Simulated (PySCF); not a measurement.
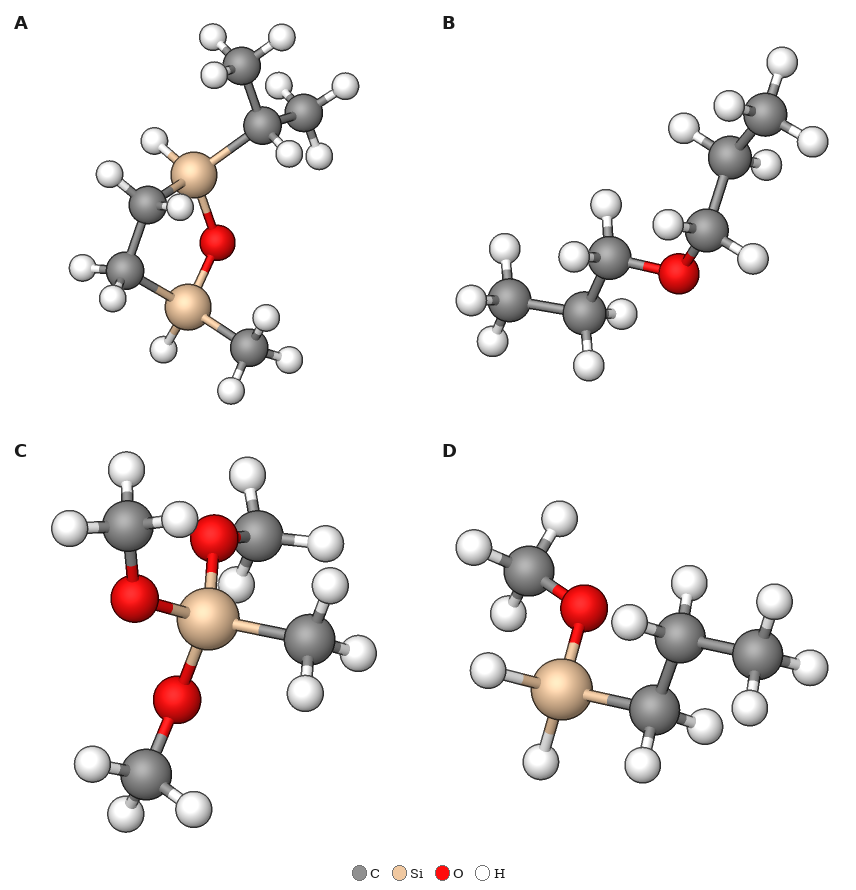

Simulated data, not a measurement (program: PySCF).

Which panel belongs to which SMILES?
(1) CCCOCCC
(2) CCC[SiH2]OC
(3) CO[Si](C)(OC)OC
(4) CC(C)[Si@@H]1CC[Si@H](C)O1

A is (4), B is (1), C is (3), D is (2).

Timing: 4 timed runs behind this (inputs of 18 to 25 atoms) took 63 s to 4.9 min of wall time each, on one thread (processor not recorded).
